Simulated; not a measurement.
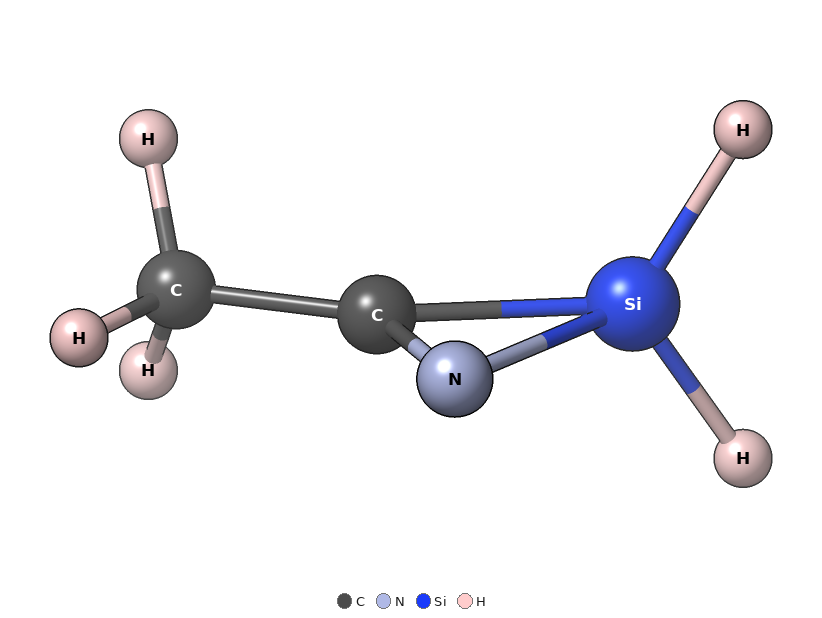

Depth is shown by fading: the farther an atom, the more it takes the colour of the background. Computed geometry: PBE-D4/def2-SVP optimisation. No frequency run is at hand to confirm it as a minimum.

### Which symmetry elements does this geometry have?

It has 1 mirror plane, so the point group is Cs. The group has 2 operations. The geometry is achiral, and symmetry allows a dipole moment.

Run time: the calculation behind this (9 atoms in its input) needed 11 s (wall time) on 2 threads of Arm Neoverse V2. The host was shared, so the time is rough. The program was a development build.
